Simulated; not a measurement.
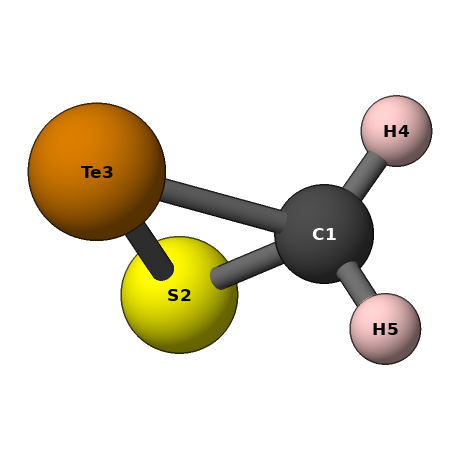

The questions are on Mulliken charges. The computed structure is the end point of a PBE0-D4/def2-TZVP optimisation. No frequency run is at hand to confirm it as a minimum. Properties computed with RKS PBE0-D4/def2-TZVP, core potentials on Te.

**Which atom carries the highest charge (most positive or least negative)?**

H4, H5 (0.16 e).

**And the lowest?**

C1 (−0.30 e).

List the Mulliken charges.

```json
{"atom": "C1", "value (e)": "−0.30"}
{"atom": "S2", "value (e)": "−0.15"}
{"atom": "Te3", "value (e)": "0.13"}
{"atom": "H4", "value (e)": "0.16"}
{"atom": "H5", "value (e)": "0.16"}
```

Mulliken values depend strongly on the basis set and can even reverse the polarity of a bond.

The PBE0-D4/def2-TZVP relaxation behind this (5 atoms in its input) needed 15 s on 2 threads of Arm Neoverse V2. The host was shared, so the time is rough. The program was a development build.
